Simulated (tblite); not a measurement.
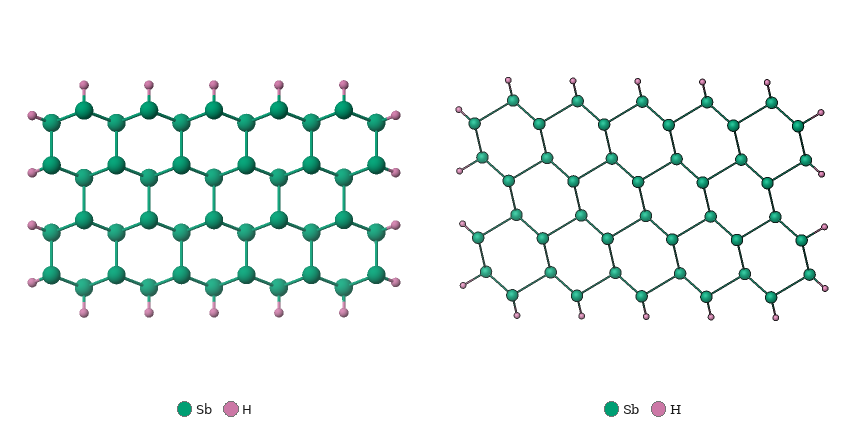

The same structure drawn twice, from different directions.

Geometry: a distorted geometry made from a computed force field structure, not a minimum.

Q: What is the molecular formula?

A: Sb₄₄H₁₈, 62 atoms: 44 antimony and 18 hydrogen.

Q: Count the bonded pairs by element.

A: 57 Sb–Sb, 18 Sb–H. Sticks follow a distance rule.

Timing: the GFN1-xTB geometry optimisation behind this (62 atoms in its input) took 15 s of wall time on 8 threads of Arm Neoverse V1, with a peak memory of 0.14 GiB. The host was shared with other jobs, which can slow a run.
